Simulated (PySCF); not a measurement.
# C5H8F2Se: magnetic properties

What do calculations give for the magnetic properties of C5H8F2Se (`FC(F)[C@H]1CCC[Se]1`)?

Programs: PySCF 2.14.0, with routines of our own; each step states its level. All values are computed. Atoms count from 0.

## (1) The starting structure

16 atoms, charge 0, multiplicity 1; geometry from: GFN2-xTB.

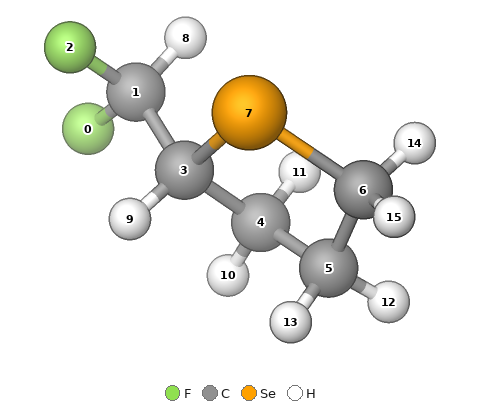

The starting geometry (fluorine green, carbon grey, selenium orange, hydrogen white).

## (2) Magnetic properties: GIAO BHandHLYP/pcSseg-1

The job: settings as JSON, then the geometry in Å.

```
{"job": {"kind": "mag", "xc": "BHandHLYP", "basis": "pcSseg-1", "isotopologues": 2}, "charge": 0, "multiplicity": 1}
F     -2.927779    -0.097085    -0.344631
C     -2.016268     0.801569     0.108934
F     -2.656922     1.557366     1.031525
C     -0.831333     0.096863     0.731181
C     -0.051046    -0.756293    -0.260481
C      1.354915    -0.936118     0.299495
C      1.911360     0.449398     0.577261
Se     0.437187     1.461561     1.432663
H     -1.743438     1.455942    -0.733090
H     -1.185526    -0.494909     1.581160
H     -0.551817    -1.713697    -0.409027
H      0.001607    -0.242961    -1.224357
H      1.995304    -1.470067    -0.403564
H      1.306356    -1.509324     1.227336
H      2.184837     0.968196    -0.342556
H      2.764965     0.438503     1.251708
```

With the program's defaults for keys left out, this is: GIAO BHandHLYP/pcSseg-1 magnetisability, rotational g tensor and spin-rotation constants, non-relativistic, gas phase.

The run is started by

```
$ OMP_NUM_THREADS=1 python excited_run.py task.json out
```

One launch serves the whole session: the jobs run in the order shown.

What it wrote:

```text
coarse grid: 63608 points
cycle   1  E = -2795.9723863639  dE =  2.091e-01  |g| = 8.874e-01  |ddm| = 3.625e+00
cycle   2  E = -2795.9778228522  dE = -5.436e-03  |g| = 8.222e-01  |ddm| = 8.484e-01
cycle   3  E = -2796.0742920170  dE = -9.647e-02  |g| = 1.198e-01  |ddm| = 4.990e-01
cycle   4  E = -2796.0763439942  dE = -2.052e-03  |g| = 3.142e-02  |ddm| = 8.457e-02
cycle   5  E = -2796.0764814176  dE = -1.374e-04  |g| = 8.595e-03  |ddm| = 2.970e-02
cycle   6  E = -2796.0764992464  dE = -1.783e-05  |g| = 2.582e-03  |ddm| = 1.045e-02
cycle   7  E = -2796.0765009930  dE = -1.747e-06  |g| = 4.199e-04  |ddm| = 3.108e-03
final grid: 135304 points
cycle   8  E = -2796.0764232193  dE = -5.616e-08  |g| = 3.411e-04  |ddm| = 1.400e-03
cycle   9  E = -2796.0764232225  dE = -3.229e-09  |g| = 3.193e-04  |ddm| = 5.488e-04
cycle  10  E = -2796.0764232454  dE = -2.292e-08  |g| = 4.535e-05  |ddm| = 2.735e-04
cycle  11  E = -2796.0764232458  dE = -3.884e-10  |g| = 7.598e-06  |ddm| = 4.556e-05
converged SCF energy = -2796.0764232458

Magnetisability tensor (1e-30 J/T^2)
    -1627.03       -9.06       22.75
       -9.06    -1544.20      -27.97
       22.75      -27.97    -1542.46
isotropic -1571.23   principal values   -1632.81  -1570.01  -1510.87
isotropic susceptibility -94.622 1e-6 cm^3/mol

Inertial axes            a          b          c
rot. const./GHz      2.2111     1.0740     0.7565
chi total           -97.226    -94.681    -91.958
chi diamagnetic    -638.834  -1128.677  -1558.105
chi paramagnetic    541.608   1033.996   1466.147
quadrupole/D A       -4.529      0.672      3.857
g nuclear            0.5543     0.5149     0.5146
g electronic        -0.5626    -0.5217    -0.5211
g total             -0.0083    -0.0068    -0.0065

Spin-rotation constants (kHz, H = +C I.J)
atom  isotope        aa         bb         cc
  0    19F        1.772      0.822      0.887
  2    19F        1.422      0.808      1.031
  8     1H       -0.206     -0.116      0.056
  9     1H       -0.232     -0.116      0.039
 10     1H       -0.160     -0.033     -0.063
 11     1H       -0.248     -0.122      0.015
 12     1H       -0.189     -0.013     -0.069
 13     1H       -0.244     -0.119      0.021
 14     1H       -0.223     -0.114      0.025
 15     1H        0.019     -0.109     -0.066
  1    13C*       0.637      0.323      0.230
  3    13C*       0.397      0.181      0.189
  4    13C*       0.333      0.174      0.144
  5    13C*       0.347      0.161      0.149
  6    13C*       0.353      0.150      0.154
  7   77Se*       2.220      2.211      1.571
* in the singly substituted isotopologue

Isotopologues: g along a, b, c
2H    at 8,9,10,11,12,1    -0.0075    -0.0064    -0.0062
13C   at 1                 -0.0083    -0.0068    -0.0064
```

It took 48 s on 1 thread of Intel Xeon Platinum 8488C, shared host; peak memory 1 GiB.

In short:

```
              quantity                      value
       magnetisability           -1571·10⁻³⁰ J/T²
  molar susceptibility         -94.6·10⁻⁶ cm³/mol
rotational g (a, b, c)  -0.0083, -0.0068, -0.0065
```

## (3) Magnetic properties: GIAO X3LYP/pcseg-1

The job, as its differences from that of step 2:

```diff
@@ -1,2 +1,2 @@
-{"job": {"kind": "mag", "xc": "BHandHLYP", "basis": "pcSseg-1", "isotopologues": 2}, "charge": 0, "multiplicity": 1}
+{"job": {"kind": "mag", "xc": "X3LYP", "basis": "pcseg-1", "scf": {"damp": 0.1}}, "charge": 0, "multiplicity": 1}
 F     -2.927779    -0.097085    -0.344631
```

Method: GIAO X3LYP/pcseg-1 magnetisability, rotational g tensor and spin-rotation constants, non-relativistic, gas phase.

What it wrote:

```text
damping 0.10 in the first 6 cycles
final grid: 135304 points
cycle   1  E = -2795.9374374107  dE =  4.424e-02  |g| = 6.433e-01  |ddm| = 4.051e+00
cycle   2  E = -2795.9111546734  dE =  2.628e-02  |g| = 7.821e-01  |ddm| = 1.021e+00
cycle   3  E = -2795.8651819367  dE =  4.597e-02  |g| = 9.247e-01  |ddm| = 1.142e+00
cycle   4  E = -2795.7513096410  dE =  1.139e-01  |g| = 1.247e+00  |ddm| = 1.494e+00
cycle   5  E = -2795.6229928069  dE =  1.283e-01  |g| = 1.468e+00  |ddm| = 1.886e+00
cycle   6  E = -2794.8567534311  dE =  7.662e-01  |g| = 2.580e+00  |ddm| = 3.009e+00
cycle   7  E = -2793.7030299035  dE =  1.154e+00  |g| = 3.340e+00  |ddm| = 4.466e+00
cycle   8  E = -2795.9878589817  dE = -2.285e+00  |g| = 3.202e-01  |ddm| = 2.946e+00
cycle   9  E = -2795.9930921733  dE = -5.233e-03  |g| = 2.985e-01  |ddm| = 6.584e-01
cycle  10  E = -2796.0161231763  dE = -2.303e-02  |g| = 1.252e-02  |ddm| = 2.919e-01
cycle  11  E = -2796.0161524616  dE = -2.929e-05  |g| = 6.177e-03  |ddm| = 1.888e-02
cycle  12  E = -2796.0161609860  dE = -8.524e-06  |g| = 1.527e-03  |ddm| = 7.036e-03
cycle  13  E = -2796.0161614962  dE = -5.102e-07  |g| = 4.742e-04  |ddm| = 1.788e-03
cycle  14  E = -2796.0161615454  dE = -4.922e-08  |g| = 1.237e-04  |ddm| = 5.694e-04
cycle  15  E = -2796.0161615489  dE = -3.507e-09  |g| = 3.548e-05  |ddm| = 1.559e-04
cycle  16  E = -2796.0161615491  dE = -1.496e-10  |g| = 2.930e-05  |ddm| = 6.798e-05
converged SCF energy = -2796.0161615491

Magnetisability tensor (1e-30 J/T^2)
    -1606.27       -7.69       23.87
       -7.69    -1520.26      -27.19
       23.87      -27.19    -1522.36
isotropic -1549.63   principal values   -1612.59  -1546.48  -1489.82
isotropic susceptibility -93.321 1e-6 cm^3/mol

Inertial axes            a          b          c
rot. const./GHz      2.2111     1.0740     0.7565
chi total           -95.937    -93.303    -90.722
chi diamagnetic    -639.214  -1128.870  -1557.970
chi paramagnetic    543.277   1035.567   1467.248
quadrupole/D A       -4.131      0.752      3.379
g nuclear            0.5543     0.5149     0.5146
g electronic        -0.5643    -0.5225    -0.5214
g total             -0.0100    -0.0076    -0.0068

Spin-rotation constants (kHz, H = +C I.J)
atom  isotope        aa         bb         cc
  0    19F        1.873      0.896      0.909
  2    19F        1.528      0.878      1.062
  8     1H       -0.205     -0.117      0.058
  9     1H       -0.235     -0.120      0.042
 10     1H       -0.160     -0.032     -0.065
 11     1H       -0.250     -0.123      0.017
 12     1H       -0.190     -0.011     -0.070
 13     1H       -0.246     -0.121      0.023
 14     1H       -0.226     -0.115      0.028
 15     1H        0.025     -0.110     -0.066
  1    13C*       0.626      0.320      0.234
  3    13C*       0.395      0.183      0.196
  4    13C*       0.319      0.170      0.141
  5    13C*       0.332      0.157      0.147
  6    13C*       0.350      0.143      0.154
  7   77Se*       2.508      2.262      1.667
* in the singly substituted isotopologue
```

Wall time 42 s (1 thread of Intel Xeon Platinum 8488C, shared host); peak memory 0.8 GiB.

From this job:

```
              quantity                      value
       magnetisability           -1550·10⁻³⁰ J/T²
  molar susceptibility         -93.3·10⁻⁶ cm³/mol
rotational g (a, b, c)  -0.0100, -0.0076, -0.0068
```

## (4) Magnetic properties: GIAO LDA/def2-SVP

The job, as its differences from that of step 3:

```diff
@@ -1,2 +1,2 @@
-{"job": {"kind": "mag", "xc": "X3LYP", "basis": "pcseg-1", "scf": {"damp": 0.1}}, "charge": 0, "multiplicity": 1}
+{"job": {"kind": "mag", "xc": "LDA", "basis": "def2-SVP", "scf": {"max_cycle": 8}}, "charge": 0, "multiplicity": 1}
 F     -2.927779    -0.097085    -0.344631
```

With the program's defaults for keys left out, this is: GIAO LDA/def2-SVP magnetisability, rotational g tensor and spin-rotation constants, non-relativistic, gas phase.

What it wrote:

```text
final grid: 135304 points
cycle   1  E = -2789.4168405016  dE = -1.146e-01  |g| = 7.639e-01  |ddm| = 4.374e+00
cycle   2  E = -2789.1853696274  dE =  2.315e-01  |g| = 1.354e+00  |ddm| = 2.142e+00
cycle   3  E = -2789.5255258673  dE = -3.402e-01  |g| = 1.265e-01  |ddm| = 1.447e+00
cycle   4  E = -2789.5291923076  dE = -3.666e-03  |g| = 5.650e-02  |ddm| = 2.879e-01
cycle   5  E = -2789.5299741245  dE = -7.818e-04  |g| = 1.777e-02  |ddm| = 8.614e-02
cycle   6  E = -2789.5300409449  dE = -6.682e-05  |g| = 5.852e-03  |ddm| = 2.587e-02
cycle   7  E = -2789.5300486627  dE = -7.718e-06  |g| = 1.195e-03  |ddm| = 7.625e-03
cycle   8  E = -2789.5300489327  dE = -2.701e-07  |g| = 3.979e-04  |ddm| = 1.664e-03
SCF not converged, last energy = -2789.5300489327
```

Run time: 13 s. Hardware: 1 thread of Intel Xeon Platinum 8488C, shared host; peak memory 0.59 GiB.

Diagnosis: The cap of 8 cycles ended the SCF at a gradient of 4.0e-04. Cure: raise the cap. Numbers printed on the way are no properties of the molecule.

## (5) The levels compared

```
                  level  ξ (10⁻³⁰ J/T²)     g(a)     g(b)  gap (eV)  functions  time
GIAO BHandHLYP/pcSseg-1           -1571  -0.0083  -0.0068      8.44        200  48 s
     GIAO X3LYP/pcseg-1           -1550  -0.0100  -0.0076      6.06        165  42 s
```

## (6) Results

```
                                                quantity                               value
       magnetisability (step 2, GIAO BHandHLYP/pcSseg-1)                    -1571·10⁻³⁰ J/T²
  molar susceptibility (step 2, GIAO BHandHLYP/pcSseg-1)                  -94.6·10⁻⁶ cm³/mol
rotational g (a, b, c) (step 2, GIAO BHandHLYP/pcSseg-1)           -0.0083, -0.0068, -0.0065
                         magnetisability over the levels           -1571 to -1550·10⁻³⁰ J/T²
                                                    runs  1 failed, 0 ended on unsound input
```

Steps that list no spin-orbit terms leave them out, which matters at and beside the heavy atoms. The magnetisability spreads by 1.4 % over 2 levels of like cost. Two levels can agree by chance, so this spread shows no convergence. Vibrational averaging and real surroundings are missing from these values.
